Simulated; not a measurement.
# What NaMgBr3 (model cell, started as cubic perovskite with Mg in the octahedra) distorts into, part 3 of 3

Aim: this structure of NaMgBr3 (model cell, started as cubic perovskite with Mg in the octahedra) is to be tested for unstable modes, and one is followed downhill.

DFT PBE, scalar-relativistic, plane waves, PAW.

So far. Step 5 (Energy along the mode, all amplitudes (two of the runs …): The lowest of the steps tried is the last one, at 0.6 Å, 14.1 meV/atom below the parent; the bottom of the well need not coincide with a step. Step 7 (The new phase in its own primitive cell): The largest force component left is 0.75 meV/Å and the pressure is -0.003 GPa, within the tolerances set. The cell now holds 31.19 Å³/atom. The relaxed cell has a, b, c = 10.823, 5.403, 5.333 Å (conventional setting).

The structure was built from a prototype and need not be the compound's stable phase.

## Step 8: Modes of the new phase, k-mesh 2×4×4

A relaxed structure may still be a saddle point, so its zone-centre modes are computed. The response to a homogeneous field gives the Born charges and the dielectric tensor.

input.yaml

```yaml
crystal:
  lattice:
    - [10.8231362988, 0.0, 0.0]
    - [0.0, 5.4033633187, 0.0]
    - [0.0, 0.0, 5.333433451]
  atoms:
    - { symbol: Na, position: [0.75, 0.5, 0.2349075626] }
    - { symbol: Na, position: [0.25, 0.5, 0.7650924374] }
    - { symbol: Mg, position: [0.5, 0.0, 0.5] }
    - { symbol: Mg, position: [0.0, 0.0, 0.5] }
    - { symbol: Br, position: [0.25, 0.0, 0.5183349262] }
    - { symbol: Br, position: [0.75, 0.0, 0.4816650738] }
    - { symbol: Br, position: [0.5, 0.5, 0.5] }
    - { symbol: Br, position: [0.0, 0.5, 0.5] }
    - { symbol: Br, position: [0.5, 0.0, 0.0] }
    - { symbol: Br, position: [0.0, 0.0, 0.0] }
kpoints:
  mp_grid: { grid: [2, 4, 4] }
hamiltonian:
  xc: pbe
scf:
  occupations: { method: fixed }
output:
  eigenvalues: true
phonons:
  method: dfpt
  dielectric: true
  rigid_motions: translations
```

Launch:

```
dft run input.yaml --threads 4 --pin off --max-ram 14336MiB --backend cpu --events-out ev --progress --plain --runs-dir out
```

Numbers of over 12 decimals in the logs are rounded to 6 here.

The log of the run:

```text
[...]
Crystal: 10 atoms, lattice volume = 311.906 Å³
Basis set: ecut = 420 eV, 6063 PW (Γ), exchange–correlation on 160×80×72 points (8 copies of the dense FFT grid, shifted against one another)
Bands: 50, of which v1, the nominal top of the filled ones, is band 40 counted from 1 (39 counted from 0)
Symmetry: 8 space group operations
k-points: 20 of 32 (irreducible under 1 space group operation, time reversal used)
[...]
SCF iter   1: F=—  HF=-23533.543015 eV  |F-HF|=—  |Δ(HF+E_count)|=         —  Δρ=6.75e-4  dr2=2.85e-3  ethr=1.77e-3  ⟨swp⟩=6.2  Hψ=3999  notcnv=0  defer=150
[...]
SCF iter   9: F=-23533.541459 eV  HF=-23533.541459 eV  |F-HF|=1.09e-11  |Δ(HF+E_count)|=  2.07e-10  Δρ=4.56e-8  dr2=7.97e-12  ethr=1.00e-12  ⟨swp⟩=21.6  Hψ=8055  notcnv=0
SCF 1 converged in 9 iterations: F = -23533.541459 eV  dr2 = 7.97e-12
[...]
NSCF: frozen V_eff on 18 k-points
[...]
DFPT response loops at Γ: preconditioner auto → none (the input reference at scf.mixing.eps_inf says where Resta's filter doesn't serve); β = 0.50; Broyden in place of MSR1
── the response to a field inside a basis, on 2×4×4 k-points: an SCF that follows is theirs, and a resumed run solves both again ──
Bands: 41, of which v1, the nominal top of the filled ones, is band 40 counted from 1 (39 counted from 0)
k-points: 4 of 32
[...]
Eigensolver: Dense (4 Hₖ)
SCF iter   1: F=—  HF=-23533.438837 eV  |F-HF|=—  |Δ(HF+E_count)|=         —  Δρ=2.23e-4  dr2=5.01e-5  ethr=1.00e-1
[...]
SCF iter   4: F=-23533.438936 eV  HF=-23533.438936 eV  |F-HF|=1.59e-8  |Δ(HF+E_count)|=   1.18e-7  Δρ=2.94e-6  dr2=3.72e-8  ethr=2.84e-10
SCF 1 converged in 4 iterations: F = -23533.438936 eV  dr2 = 3.72e-8
[...]
WARN: field response: ε∞ stands inside a basis, on 2×4×4 points; the force constants stand on the 2×4×4 k-mesh, whose period is 12.56 times the interband length at k = (0.0000, 0.0000, 0.0000), direct gap 2.896 eV, under 14: take them and everything formed from them as unconverged, and compare with a denser kpoints.mp_grid
SCF converged after 9 iterations
Free energy (F): -23533.541459 eV
[...]
Internal energy: -23533.541459 eV  (E = F + TS)
E sigma→0 (E₀):  -23533.541459 eV
Fermi energy:    1.605782 eV
[...]
--- Band table (eV; the first three rows and the last of 20) ---
  k-point 0: bands = [... 36 lower, 0.9645, 1.1301, 1.1355, 1.1408, 4.0372, 5.2925, 6.1538, 7.0025, ... 6 higher]
  k-point 1: bands = [... 36 lower, 0.8866, 0.8937, 0.9032, 1.2382, 5.0293, 5.8297, 6.7138, 7.1484, ... 6 higher]
  k-point 2: bands = [... 36 lower, 0.6094, 0.6249, 0.6303, 1.5732, 6.2804, 6.8103, 7.1438, 7.5369, ... 6 higher]
  k-point 19: bands = [... 36 lower, 1.2226, 1.2226, 1.6036, 1.6036, 6.5568, 6.5568, 7.5644, 7.5644, ... 6 higher]
[...]
k mesh reduced under 1 symmetry operation, with k and −k counted as one. Each operation leaves every solved perturbation unchanged. A smaller set is not considered because the run solves the response to a homogeneous field
  ASR residual: 3.965e-4 → 0.000e0 eV/Å²; symmetrization residual: 4.288e-6 eV/Å²
  ASR residual per site (eV/Å²): 3.79e-5 3.79e-5 3.96e-4 3.96e-4 4.89e-5 4.89e-5 4.88e-5 4.88e-5 1.10e-4 1.10e-4
  Γ frequencies (cm⁻¹): 0.00 0.00 0.00 15.31 21.73 23.71 30.77 37.06 47.37 51.84 52.84 64.87 71.83 74.09 85.98 86.34 87.28 93.66 95.13 96.70 105.83 113.14 114.89 157.00 166.93 171.79 172.87 184.87 187.69 226.38
  ε∞ (high-frequency dielectric tensor):
        3.039913     0.000000     0.000000
        0.000000     3.040847     0.000000
        0.000000     0.000000     2.997799
  ε⁰ (static dielectric tensor: ions relaxed, cell fixed):
       53.517171     0.000000    -0.000000
        0.000000    23.013124     0.000000
       -0.000000     0.000000    11.338308
  ε⁰ − ε∞ (ionic part):
       50.477257     0.000000    -0.000000
        0.000000    19.972277     0.000000
       -0.000000     0.000000     8.340510
  softest optical mode at Γ: 15.31 cm⁻¹; the repairs (sum rule, projections) moved no ω² at Γ by more than (2.45 cm⁻¹)²
  Born effective charges Z* (e; rows j = field, columns β = displacement):
    site 0:
         1.30145    0.00000    0.00000
         0.00000    1.30354    0.00000
         0.00000    0.00000    0.99977
    site 1:
         1.30145    0.00000    0.00000
         0.00000    1.30354    0.00000
         0.00000    0.00000    0.99977
    site 2:
         2.44296    0.00000   -0.03355
         0.00000    2.45328    0.00000
        -0.07990    0.00000    2.52325
    site 3:
         2.44296    0.00000    0.03355
         0.00000    2.45328    0.00000
         0.07990    0.00000    2.52325
    site 4:
        -2.06437    0.00000    0.00000
        -0.00000   -0.93353    0.00000
         0.00000    0.00000   -0.62631
    site 5:
        -2.06437    0.00000    0.00000
        -0.00000   -0.93353    0.00000
         0.00000    0.00000   -0.62631
    site 6:
        -0.93242   -0.00000    0.16800
         0.00000   -2.07476    0.00000
         0.16074    0.00000   -0.65224
    site 7:
        -0.93242   -0.00000   -0.16800
         0.00000   -2.07476    0.00000
        -0.16074    0.00000   -0.65224
    site 8:
        -0.74763    0.00000   -0.09179
         0.00000   -0.74853    0.00000
        -0.08925    0.00000   -2.24448
    site 9:
        -0.74763    0.00000    0.09179
         0.00000   -0.74853    0.00000
         0.08925    0.00000   -2.24448
  Z* charge neutrality: 1.517e-2 e pre-enforcement
  solved inside a basis spanned on kpoints, on 2×4×4 k-points, its susceptibility summed on 4×8×8: ε∞ is read to err by 1.1e-2, Z* by 1.6e-2 e (field_mesh: kpoints solves on kpoints); Z* is corrected for what the basis lacks
  optical modes at Γ without the LO–TO term, one row a degenerate level:
      ω (cm⁻¹)  modes    IR ((D/Å)²/amu)
         15.31      1             1.4466
[...]
optical modes at Γ + LO–TO along q̂ = [1.0000, 0.0000, 0.0000]:
      ω (cm⁻¹)  modes    IR ((D/Å)²/amu)
[...]
optical modes at Γ + LO–TO along q̂ = [0.0000, 1.0000, 0.0000]:
      ω (cm⁻¹)  modes    IR ((D/Å)²/amu)
[...]
optical modes at Γ + LO–TO along q̂ = [0.0000, 0.0000, 1.0000]:
      ω (cm⁻¹)  modes    IR ((D/Å)²/amu)
[...]
96.70      1             5.3916
        105.83      1             0.0000
        112.81      1             0.7043
        113.14      1             5.5375
        114.89      1             0.0000
        157.00      1             0.0000
        166.93      1             8.9179
        171.79      1             0.0000
        172.87      1            10.2431
        187.69      1             1.4409
        224.51      1             0.3404
        264.96      1            16.3534
```

It took 2.9 min on 4 threads of Arm Neoverse V2, shared host; peak memory 4.1 GiB; 11 min of CPU time.

Numbers from this step:

| Item | Value |
| --- | --- |
| sum-rule residual before enforcement | 3.96e-4 eV/Å² |
| miss of the charge sum rule | 0.01517 e |
| estimated error of the dielectric tensor | 0.01058 |
| estimated error of the Born charges | 0.01642 e |
| point group | mmm |
| highest optical mode at the zone centre (no LO-TO term) | 226.4 cm⁻¹ |
| lowest optical zone-centre mode | 15.31 cm⁻¹ |
| mean high-frequency dielectric constant | 3.026 |
| largest Born charge (third of the trace) | 2.473 e |
| mean static dielectric constant | 29.29 |
| top of the zone-centre spectrum with the field | 265.0 cm⁻¹ |

Without the LO-TO term. Patterns of degenerate modes are one choice out of their space. Modes at Γ, with each element's share of the kinetic energy:

| mode | frequency (cm⁻¹) | symmetry | Na % | Mg % | Br % |
| --- | --- | --- | --- | --- | --- |
| 1 | 0.0 | acoustic | 8 | 8 | 84 |
| 2 | 0.0 | acoustic | 8 | 8 | 84 |
| 3 | 0.0 | acoustic | 8 | 8 | 84 |
| 4 | 15.3 | B3u | 25 | 3 | 72 |
| 5 | 21.7 | Au | 0 | 2 | 98 |
| 6 | 23.7 | B2u | 16 | 0 | 83 |
| 7 | 30.8 | B3u | 1 | 2 | 97 |
| 8 | 37.1 | B1u | 3 | 0 | 96 |
| 9 | 47.4 | B1u | 22 | 1 | 77 |
| 10 | 51.8 | B3g | 31 | 0 | 69 |
| 11 | 52.8 | Ag | 19 | 0 | 81 |
| 12 | 64.9 | B1u | 28 | 5 | 67 |
| 13 | 71.8 | B3u | 1 | 38 | 61 |
| 14 | 74.1 | B1u | 2 | 26 | 73 |
| 15 | 86.0 | Ag | 81 | 0 | 19 |
| 16 | 86.3 | Au | 0 | 39 | 61 |
| 17 | 87.3 | B2u | 6 | 34 | 60 |
| 18 | 93.7 | B3u | 25 | 27 | 48 |
| 19 | 95.1 | B1u | 36 | 5 | 59 |
| 20 | 96.7 | B3u | 40 | 8 | 52 |
| 21 | 105.8 | B2g | 69 | 0 | 31 |
| 22 | 113.1 | B2u | 69 | 1 | 30 |
| 23 | 114.9 | B3g | 69 | 0 | 31 |
| 24 | 157.0 | B2g | 31 | 0 | 69 |
| 25 | 166.9 | B3u | 0 | 54 | 46 |
| 26 | 171.8 | Au | 0 | 60 | 40 |
| 27 | 172.9 | B2u | 1 | 56 | 44 |
| 28 | 184.9 | B1u | 0 | 56 | 44 |
| 29 | 187.7 | B3u | 0 | 60 | 40 |
| 30 | 226.4 | B1u | 0 | 98 | 2 |

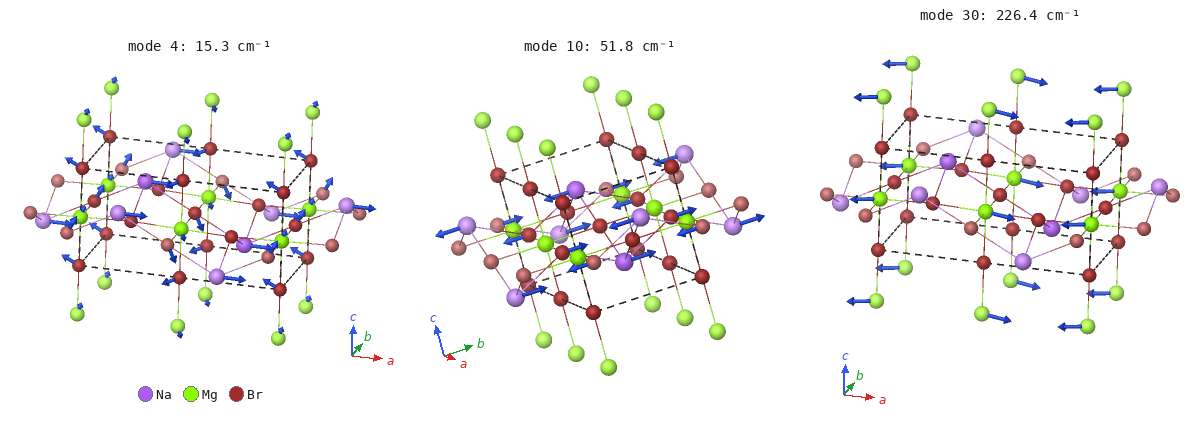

Displacement patterns of modes 4, 10 and 30 at Γ; arrows are exaggerated. Some periodic images of atoms are drawn too.

Optical modes at the zone centre, without and with the macroscopic field of the longitudinal modes; each column is sorted by frequency, so a row need not hold one and the same mode. Modes with and without the field, by row:

| rank among optical modes | no field (cm⁻¹) | q along (1, 0, 0) (cm⁻¹) | q along (0, 1, 0) (cm⁻¹) | q along (0, 0, 1) (cm⁻¹) |
| --- | --- | --- | --- | --- |
| 1 | 15.3 | 21.7 | 15.3 | 15.3 |
| 2 | 21.7 | 23.7 | 21.7 | 21.7 |
| 3 | 23.7 | 28.4 | 30.8 | 23.7 |
| 4 | 30.8 | 36.3 | 36.2 | 30.8 |
| 5 | 37.1 | 37.1 | 37.1 | 37.4 |
| 6 | 47.4 | 47.4 | 47.4 | 50.9 |
| 7 | 51.8 | 51.8 | 51.8 | 51.8 |
| 8 | 52.8 | 52.8 | 52.8 | 52.8 |
| 9 | 64.9 | 64.9 | 64.9 | 65.3 |
| 10 | 71.8 | 74.1 | 71.8 | 71.8 |
| 11 | 74.1 | 74.3 | 74.1 | 78.3 |
| 12 | 86 | 86 | 86 | 86 |
| 13 | 86.3 | 86.3 | 86.3 | 86.3 |
| 14 | 87.3 | 87.3 | 90.8 | 87.3 |
| 15 | 93.7 | 93.7 | 93.7 | 93.7 |
| 16 | 95.1 | 95.1 | 95.1 | 96.7 |
| 17 | 96.7 | 105.8 | 96.7 | 105.8 |
| 18 | 105.8 | 113.1 | 105.8 | 112.8 |
| 19 | 113.1 | 114.9 | 114.9 | 113.1 |
| 20 | 114.9 | 121.2 | 133.5 | 114.9 |
| 21 | 157 | 157 | 157 | 157 |
| 22 | 166.9 | 171.8 | 166.9 | 166.9 |
| 23 | 171.8 | 172.9 | 171.8 | 171.8 |
| 24 | 172.9 | 184.7 | 184.9 | 172.9 |
| 25 | 184.9 | 184.9 | 187.7 | 187.7 |
| 26 | 187.7 | 226.4 | 226.4 | 224.5 |
| 27 | 226.4 | 250.8 | 253.6 | 265 |

Born charge (rows field, columns displacement) (e), principal values of the symmetric part by kind of site:

| atom | atoms with these values | low | middle | high | mean |
| --- | --- | --- | --- | --- | --- |
| Na1 | 2 | 1.00 | 1.30 | 1.30 | 1.20 |
| Mg3 | 2 | 2.41 | 2.45 | 2.55 | 2.47 |
| Br5 | 2 | -2.06 | -0.93 | -0.63 | -1.21 |
| Br7 | 2 | -2.07 | -1.01 | -0.58 | -1.22 |
| Br9 | 2 | -2.25 | -0.75 | -0.74 | -1.25 |

In full for Br5:

```
-2.06  0.00  0.00
 0.00 -0.93  0.00
 0.00  0.00 -0.63
```

High-frequency dielectric tensor:

```
3.04 0.00 0.00
0.00 3.04 0.00
0.00 0.00 3.00
```

Static dielectric tensor (ions relaxed, fixed cell):

```
53.52  0.00  0.00
 0.00 23.01  0.00
 0.00  0.00 11.34
```

Transverse modes. Lines of the infrared spectrum (strongest = 100):

| position (cm⁻¹) | lines merged | relative intensity |
| --- | --- | --- |
| 15 | 1 | 12 |
| 22 | 1 | 0.0 |
| 24 | 1 | 9.0 |
| 31 | 1 | 1.0 |
| 37 | 1 | 0.4 |
| 47 | 1 | 4.8 |
| 52 | 1 | 0.0 |
| 53 | 1 | 0.0 |
| 65 | 1 | 0.9 |
| 72 | 1 | 5.8 |
| 74 | 1 | 8.7 |
| 86 | 2 | 0.0 |
| 87 | 1 | 10 |
| 94 | 1 | 0.0 |
| 95 | 1 | 24 |
| 97 | 1 | 44 |
| 106 | 1 | 0.0 |
| 113 | 1 | 45 |
| 115 | 1 | 0.0 |
| 157 | 1 | 0.0 |
| 167 | 1 | 72 |
| 172 | 1 | 0.0 |
| 173 | 1 | 83 |
| 185 | 1 | 100 |
| 188 | 1 | 12 |
| 226 | 1 | 3.0 |

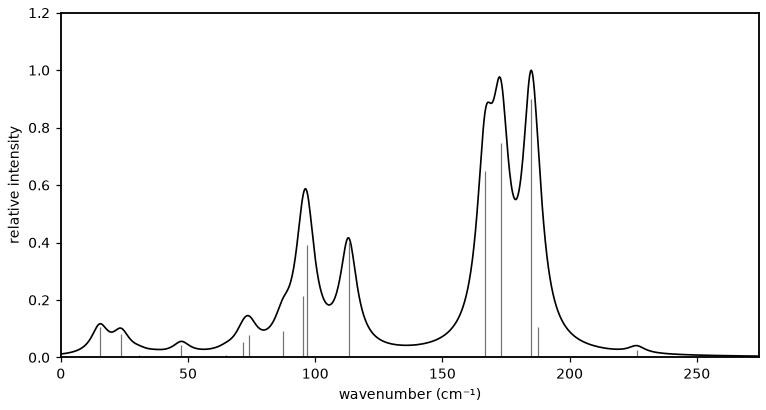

The infrared spectrum, broadened with Lorentzians of width 8 cm⁻¹; bars mark the lines.

Before it was imposed, the acoustic sum rule was missed by 4.0e-4 eV/Å² and the charge sum rule by 0.015 e. Small misses are needed for a sound result but don't prove that mesh and cutoff are converged. The lowest optical mode is real, 15.3 cm⁻¹.

The log warns of the k mesh: “the force constants stand on the 2×4×4 k-mesh, whose period is 12.56 times the interband length at k = (0.0000, 0.0000, 0.0000), direct gap 2.896 eV, under 14: take them and everything formed from them as unconverged”.

## Step 9: The phases reached

The phases reached along the modes that were followed are set side by side.

Energies are those of the first relaxation, on the mesh of the frozen mode; space group, volume and gap are those of the last relaxation. Phases, by row:

| mode frozen in | space group | energy from parent (meV/atom) | volume (Å³/atom) | gap on mesh (eV) | lowest zone-centre optical mode (cm⁻¹) | largest shift (Å) |
| --- | --- | --- | --- | --- | --- | --- |
| parent | Pm-3m | 0 | 30 | 2.752 | – | – |
| q = (0, 0, 0), 79i cm⁻¹ | P4mm | -32.98 | 31.23 | 2.456 | 24.7 | 0.999 |
| q = (0, 0, 0), 79i cm⁻¹ | R3m | -26.79 | 31.06 | 2.563 | -19.1 | 0.84 |
| q = (0, 0, 0), 79i cm⁻¹ | Amm2 | -28.52 | 31.01 | 2.562 | -35.2 | 0.878 |
| q = (-0.5, -0.5, -0.5), 74i cm⁻¹ | I4/mmm | -19.85 | 30.8 | 2.596 | -52.5 | 0.89 |
| q = (-0.5, -0.5, -0.5), 74i cm⁻¹ | R-3m | -21.96 | 30.97 | 2.576 | -51.6 | 0.978 |
| q = (-0.5, -0.5, -0.5), 74i cm⁻¹ | Imma | -96.56 | 27.84 | 3.267 | 20 | 0.936 |
| q = (0, 0, -0.5), 73i cm⁻¹ | Cmcm | -19.43 | 30.74 | 2.511 | -68.2 | 0.996 |
| q = (0, 0, -0.5), 73i cm⁻¹ | Pmma | -28.86 | 31.18 | 2.432 | 15.2 | 1.251 |
| q = (0, 0, -0.5), 73i cm⁻¹ | Pmma | -28.86 | 31.19 | 2.431 | 15.3 | 1.253 |

## Step 10: Summary of results

| Item | Value |
| --- | --- |
| unstable mode of the parent | q = (0, 0, -0.5), 73i cm⁻¹ |
| depth at the lowest point sampled | 14.1 meV/atom |
| largest atomic shift at that point | 0.6 Å |
| space group reached (within 0.01 Å) | Pmma |
| energy gained over the parent (first relaxation, on the mesh of the frozen mode) | 28.9 meV/atom |
| volume per atom, phase reached | 31.2 Å³ |
| gap on the k-mesh, phase reached | 2.43 eV |
| lowest optical zone-centre mode, phase reached | 15.3 cm⁻¹ |
| highest optical mode at the zone centre (no LO-TO term), phase reached | 226 cm⁻¹ |

Along this mode the structure falls into Pmma, 28.9 meV/atom below the parent. At the parent's cell the well is 14.10 meV/atom deep on the steps tried, with its lowest point at a shift of 0.6 Å. That is the last step tried, so the steps alone don't bracket the bottom of the well. Relaxing atoms and cell changes the gain by +14.76 meV/atom against the lowest step (energies at zero smearing). The new phase has no imaginary mode at the zone centre of its cell; other wavevectors were not checked. Of the 9 patterns followed to their end from this parent, this one ends 67.7 meV/atom above the lowest, Imma. Another end point lies within 1 meV/atom; how such a difference moves with mesh and cutoff was not tested. Each path keeps the symmetry of its pattern, so a lower phase may lie along a pattern not tried. With the field response the log warns that the k mesh is coarse for the force constants too, so the frequencies may not be converged. The starting cell was built on a prototype and not taken from a measurement, so the phase need not exist.

[Logs are printed without paths, hosts, clocks, repeated set-up lines and the standing remarks that a program may print on its own settings, such as how far it seeks lower states.]

[Hosts, paths, dates, database ids (printed as entryN), source tags and the programs' standing remarks are cut or masked in the printed files.]
